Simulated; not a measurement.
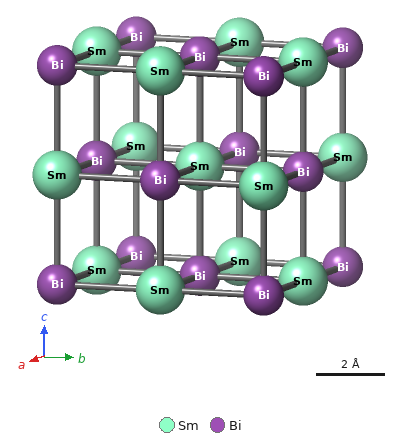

**Figure 1.** The input geometry (ball-and-stick view of the cell 2 times as large as that of the calculation, set on its symmetry axes, seen slightly off an axis).

Run report: SmBi, single-point calculation (part 1 of 2)

- system: SmBi (4 atoms in the cell)
- method: DFT PBE, scalar-relativistic, plane waves, PAW

The run did not end well. It belongs to a series of runs on one base structure; here: antiferromagnetic, doubled cell, propagation vector (0, 1/2, 1/2).

The program's output
```
Warning: where an SCF of this run starts from atoms to list the orders of its open shells, Sm (site 0, from 0) starts with 5.22 μB on its 4f shell, in the place of the 5.00 μB that the deck gives it: an open f shell starts with all that it can hold by Hund's first rule. To start from spheres of the given moment, type scf.initial_density.shell_occupations: []
Warning: where an SCF of this run starts from atoms to list the orders of its open shells, Sm (site 2, from 0) starts with -5.22 μB on its 4f shell, in the place of the -5.00 μB that the deck gives it: an open f shell starts with all that it can hold by Hund's first rule. To start from spheres of the given moment, type scf.initial_density.shell_occupations: []
Sm: projections on atomic orbitals take those of the free atom [Kr 4d10] 4f6 5s2 5p6 5d0 6s2, of charge +0.00 (hamiltonian.pseudopotentials.projection_atoms); the dataset's partial waves leave at most 1.0e-3 of an orbital's norm unspanned inside its sphere
band count auto-derived: 45 (N_el = 62.0; filled up to band 31; 44 by the electrons, moments and atoms)
Engine: dft, aarch64-unknown-linux-gnu
Pseudopotentials: kind: paw
Pseudopotential: Sm, paw, valence charge 16, recommended cutoff 420 eV (normal), Sm.paw
Pseudopotential: Bi, paw, valence charge 15, recommended cutoff 420 eV (normal), Bi.paw
Functional definition: PBE
  parameter kappa = 0.804
  parameter beta = 0.06672455060314922
  exchange = pbe_x(kappa = kappa, mu = beta*pi^2/3)
  correlation = pbe_c(beta = beta)
Crystal: 4 atoms, lattice volume = 142.242 Å³
Basis set: ecut = 420 eV, 2773 PW (Γ), exchange–correlation on 64×108×128 points (8 copies of the dense FFT grid, shifted against one another)
Bands: 45, of which v1, the nominal top of the filled ones, is band 31 counted from 1 (30 counted from 0)
Symmetry: 16 space group operations
Space group: P4/mmm (ITA 123), of the structure as read, at distance tolerance 5.2e-5 Å
Magnetic group: BNS 123.350 (UNI 1010), of the structure as read, at distance tolerance 5.2e-5 Å
k-points: 63 of 500
Non-local potential: Sm, projectors of the file, l = 0: 3, l = 1: 2, l = 2: 2, l = 3: 3
Non-local potential: Bi, projectors of the file, l = 0: 2, l = 1: 2, l = 2: 2, l = 3: 2
PAW form: soft (Blöchl's): semilocal exchange-correlation on the pseudo side does not see the compensation charge
PAW one-centre angular grid: Sm, 590 points (default); XC on 64 Gauss nodes
PAW one-centre angular grid: Bi, 590 points (default); XC on 64 Gauss nodes
Initial density: superposition of atomic densities (chi_scale 0.1, normalization cell, long waves kept (reshape's long-wave potential 0.00 eV rms))
Starting moments: Σ|m| = 10 μB on 2 of 4 sites
Starting magnetic order: antiferromagnet; a translation exchanges its spin sublattices: spin-degenerate at every k-point
Initial wavefunctions: pseudopotential atomic-orbital guess
Functional: x = pbe(κ = 0.804, μ = 0.2195149727645171), c = pbe(β = 0.06672455060314922)
SCF iter   1: F=—  HF=-41299.875534 eV  |F-HF|=—  |Δ(HF+E_count)|=         —  Δρ=3.56e-2 (↑3.56e-2 ↓3.56e-2)  dr2=7.73e0  dr2_m=6.32e-1  M=0.000 μB ∫|m|=11.451 μB  β_m=0.30  ethr=3.10e-3  ⟨swp⟩=6.2  Hψ=21080  notcnv=0  defer=1
Mixer restart at iter 1: flushing history
preconditioner: auto → Kerker (q_TF=auto, 2.376 Å⁻¹)  [metal: Δε(μ)=0.001 eV  Ē_g=13.383 eV  σ=0.050 eV  W_gap=0.01  n_scr=36 (ndim 8)  ℏωp=23.7 eV  f_vac=0.000  D(μ)=33.47/eV (n_scr^D=672)]
spin=Collinear: Kerker preconditioning applied to the charge; magnetization (m = ρ↑ − ρ↓) channel mixes plain (no charge-response kernel on spin).
SCF iter   2: F=—  HF=-41293.005092 eV  |F-HF|=—  |Δ(HF+E_count)|=    6.87e0  Δρ=2.12e-2 (↑2.12e-2 ↓2.12e-2)  dr2=3.26e0  dr2_m=1.95e-1  M=0.000 μB ∫|m|=11.391 μB  β_m=0.47  ethr=3.10e-3  ⟨swp⟩=4.2  Hψ=12228  notcnv=0  defer=338
SCF iter   3: F=—  HF=-41287.409915 eV  |F-HF|=—  |Δ(HF+E_count)|=    5.60e0  Δρ=7.56e-3 (↑7.56e-3 ↓7.56e-3)  dr2=5.20e-1  dr2_m=1.75e-2  M=0.000 μB ∫|m|=11.451 μB  β_m=0.59  ethr=3.10e-3  ⟨swp⟩=3.6  Hψ=11727  notcnv=0  defer=848
SCF iter   4: F=—  HF=-41285.218848 eV  |F-HF|=—  |Δ(HF+E_count)|=    2.19e0  Δρ=2.11e-3 (↑2.10e-3 ↓2.11e-3)  dr2=4.75e-2  dr2_m=3.66e-4  M=-0.000 μB ∫|m|=11.565 μB  β_m=0.80  ethr=8.39e-4  ⟨swp⟩=4.1  Hψ=11754  notcnv=0  defer=906
SCF iter   5: F=—  HF=-41285.075075 eV  |F-HF|=—  |Δ(HF+E_count)|=   1.44e-1  Δρ=9.35e-4 (↑9.17e-4 ↓9.35e-4)  dr2=6.12e-3  dr2_m=1.23e-4  M=0.000 μB ∫|m|=11.597 μB  β_m=0.90  ethr=7.66e-5  ⟨swp⟩=4.0  Hψ=12247  notcnv=0  defer=968
SCF iter   6: F=—  HF=-41285.073783 eV  |F-HF|=—  |Δ(HF+E_count)|=         —  Δρ=9.87e-3 (↑9.87e-3 ↓9.86e-3)  dr2=4.23e-2  dr2_m=6.36e-2  M=-0.000 μB ∫|m|=11.533 μB  β_m=0.90  ethr=9.87e-6  ⟨swp⟩=3.0  Hψ=10260  notcnv=0  defer=970
Mixer restart at iter 6: flushing history
SCF iter   7: F=—  HF=-41285.214778 eV  |F-HF|=—  |Δ(HF+E_count)|=         —  Δρ=1.23e-2 (↑6.91e-3 ↓1.23e-2)  dr2=3.09e-1  dr2_m=6.56e-2  M=0.074 μB ∫|m|=11.246 μB  β_m=0.90  ethr=9.87e-6  ⟨swp⟩=4.1  Hψ=13028  notcnv=0  defer=973
Mixer restart at iter 7: flushing history
SCF iter   8: F=—  HF=-41285.208863 eV  |F-HF|=—  |Δ(HF+E_count)|=         —  Δρ=1.04e-2 (↑5.28e-3 ↓1.04e-2)  dr2=1.46e-1  dr2_m=4.55e-2  M=0.018 μB ∫|m|=11.382 μB  β_m=0.90  ethr=9.87e-6  ⟨swp⟩=4.6  Hψ=16990  notcnv=0  defer=785
Mixer restart at iter 8: flushing history
SCF iter   9: F=—  HF=-41285.316767 eV  |F-HF|=—  |Δ(HF+E_count)|=   1.08e-1  Δρ=7.95e-3 (↑4.31e-3 ↓7.95e-3)  dr2=1.06e-1  dr2_m=2.51e-2  M=0.039 μB ∫|m|=11.313 μB  β_m=0.68  ethr=9.87e-6  ⟨swp⟩=5.7  Hψ=19401  notcnv=0  defer=817
SCF iter  10: F=—  HF=-41285.192905 eV  |F-HF|=—  |Δ(HF+E_count)|=   1.24e-1  Δρ=1.96e-3 (↑8.48e-4 ↓1.96e-3)  dr2=5.95e-3  dr2_m=1.51e-3  M=0.019 μB ∫|m|=11.373 μB  β_m=0.84  ethr=9.87e-6  ⟨swp⟩=4.2  Hψ=14727  notcnv=0  defer=948
SCF iter  11: F=—  HF=-41285.207564 eV  |F-HF|=—  |Δ(HF+E_count)|=   1.47e-2  Δρ=1.03e-3 (↑5.32e-4 ↓1.03e-3)  dr2=4.16e-3  dr2_m=3.26e-4  M=0.003 μB ∫|m|=11.413 μB  β_m=0.92  ethr=9.59e-6  ⟨swp⟩=2.6  Hψ=10649  notcnv=0  defer=962
SCF iter  12: F=—  HF=-41285.208645 eV  |F-HF|=—  |Δ(HF+E_count)|=   1.08e-3  Δρ=5.91e-4 (↑2.33e-4 ↓5.91e-4)  dr2=7.12e-4  dr2_m=1.36e-4  M=0.001 μB ∫|m|=11.418 μB  β_m=0.96  ethr=6.70e-6  ⟨swp⟩=2.1  Hψ=10201  notcnv=0  defer=962
SCF iter  13: F=—  HF=-41285.209254 eV  |F-HF|=—  |Δ(HF+E_count)|=   6.10e-4  Δρ=1.56e-4 (↑1.56e-4 ↓5.20e-5)  dr2=4.59e-5  dr2_m=8.05e-6  M=0.000 μB ∫|m|=11.428 μB  β_m=0.79  ethr=1.15e-6  ⟨swp⟩=2.2  Hψ=10418  notcnv=0  defer=957
SCF iter  14: F=—  HF=-41285.209381 eV  |F-HF|=—  |Δ(HF+E_count)|=   1.26e-4  Δρ=3.11e-5 (↑2.75e-5 ↓3.11e-5)  dr2=6.25e-6  dr2_m=2.15e-7  M=-0.001 μB ∫|m|=11.428 μB  β_m=0.89  ethr=7.40e-8  ⟨swp⟩=2.0  Hψ=9763  notcnv=0  defer=959
SCF iter  15: F=—  HF=-41285.209381 eV  |F-HF|=—  |Δ(HF+E_count)|=   4.11e-7  Δρ=1.94e-5 (↑1.33e-5 ↓1.94e-5)  dr2=1.93e-6  dr2_m=1.27e-7  M=-0.000 μB ∫|m|=11.428 μB  β_m=0.95  ethr=1.01e-8  ⟨swp⟩=2.0  Hψ=7811  notcnv=0  defer=959
SCF iter  16: F=—  HF=-41285.209382 eV  |F-HF|=—  |Δ(HF+E_count)|=   6.11e-7  Δρ=5.15e-6 (↑4.90e-6 ↓5.15e-6)  dr2=2.14e-7  dr2_m=9.66e-9  M=0.000 μB ∫|m|=11.428 μB  β_m=0.97  ethr=3.12e-9  ⟨swp⟩=2.0  Hψ=9578  notcnv=0  defer=959
SCF iter  17: F=—  HF=-41285.209382 eV  |F-HF|=—  |Δ(HF+E_count)|=   7.79e-9  Δρ=2.81e-6 (↑1.18e-6 ↓2.81e-6)  dr2=1.82e-8  dr2_m=2.62e-9  M=0.000 μB ∫|m|=11.428 μB  β_m=0.98  ethr=3.45e-10  ⟨swp⟩=2.0  Hψ=9541  notcnv=0  defer=959
SCF iter  18: F=—  HF=-41285.209382 eV  |F-HF|=—  |Δ(HF+E_count)|=   1.51e-8  Δρ=8.99e-7 (↑8.58e-7 ↓8.99e-7)  dr2=2.87e-9  dr2_m=4.56e-10  M=0.000 μB ∫|m|=11.428 μB  β_m=0.99  ethr=2.94e-11  ⟨swp⟩=2.0  Hψ=9618  notcnv=0  defer=959
SCF iter  19: F=—  HF=-41285.209382 eV  |F-HF|=—  |Δ(HF+E_count)|=   2.81e-9  Δρ=6.87e-7 (↑6.07e-7 ↓6.87e-7)  dr2=1.93e-9  dr2_m=2.43e-10  M=0.000 μB ∫|m|=11.428 μB  β_m=1.00  ethr=4.63e-12  ⟨swp⟩=2.0  Hψ=8120  notcnv=0  defer=959
SCF iter  20: F=—  HF=-41285.209382 eV  |F-HF|=—  |Δ(HF+E_count)|=  9.02e-10  Δρ=2.94e-7 (↑2.94e-7 ↓1.66e-7)  dr2=2.60e-10  dr2_m=3.22e-11  M=0.000 μB ∫|m|=11.428 μB  β_m=1.00  ethr=3.11e-12  ⟨swp⟩=2.1  Hψ=9644  notcnv=0  defer=959
SCF iter  21: F=—  HF=-41285.209382 eV  |F-HF|=—  |Δ(HF+E_count)|=  9.09e-10  Δρ=6.66e-6 (↑4.79e-6 ↓6.66e-6)  dr2=1.29e-7  dr2_m=2.19e-8  M=-0.000 μB ∫|m|=11.428 μB  β_m=0.96  ethr=1.00e-12  ⟨swp⟩=2.0  Hψ=9641  notcnv=0  defer=959
SCF iter  22: F=-41285.209382 eV  HF=-41285.209382 eV  |F-HF|=3.42e-10  |Δ(HF+E_count)|=  8.22e-10  Δρ=4.43e-7 (↑7.17e-8 ↓4.43e-7)  dr2=3.43e-10  dr2_m=6.54e-11  M=-0.000 μB ∫|m|=11.428 μB  ethr=1.00e-12  ⟨swp⟩=10.0  Hψ=24940  notcnv=0
SCF 1 converged in 22 iterations: F = -41285.209382 eV  dr2 = 3.43e-10
  greatest PAW one-centre occupation: 0.989 electrons in one spin orbital (limit 2), on the Sm atom at site 0 (counted from 0), in its partial waves of l = 0
Symmetry: 4 space group operations
k-points: 141 of 500
```

Run time: the PBE single point behind this (4 atoms in its input) was stopped at its time limit after 5.1 min of wall time on 2 threads of Arm Neoverse V2, with a peak memory of 2 GiB. Launch command: `dft run input.yaml --threads 2 --pin off --max-ram 2662MiB --backend cpu --events-out ev --progress --plain --runs-dir out`. The host was shared, so the time is rough. The program was a development build.
